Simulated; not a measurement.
# 1T-HfTe₂, 3 layers: how its atoms lie

1T-HfTe₂, 3 layers; a = 3.793 Å in the plane. Cell and atoms were relaxed with PBEsol with D3(BJ) dispersion.

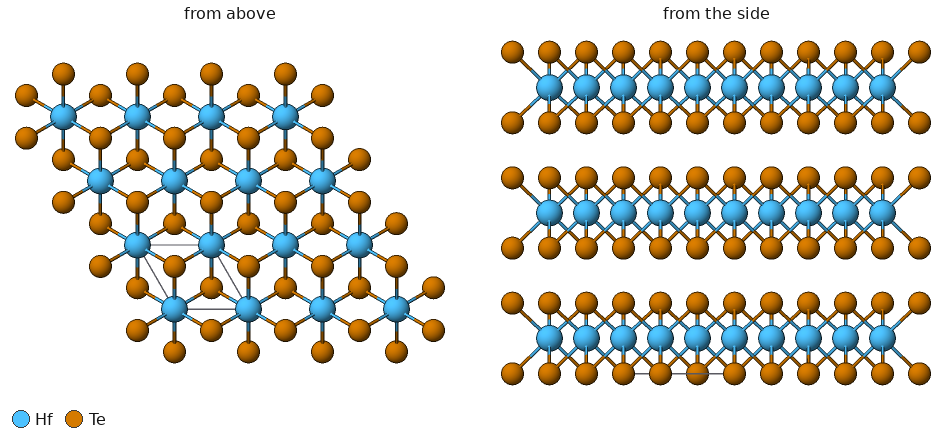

Three layers lie on one another. The gap between them, from the highest nuclei of one to the lowest of the next, measures 2.82 Å, and no bonds cross it. The closest atoms on its two sides are 3.57 Å apart. Around each Hf lie six Te, at the corners of a distorted octahedron, 2.84–2.85 Å away. Seen from above, the upper and lower neighbours of Hf show at different places, turned by about 60°, which tells the octahedron from a prism.

Run time: 9.8 min on 4 threads of Arm Neoverse N1, shared host (cell relaxation, PBEsol-D3(BJ), HfTe2, 9 atoms, k-mesh 12×12×1, cutoff 420 eV).
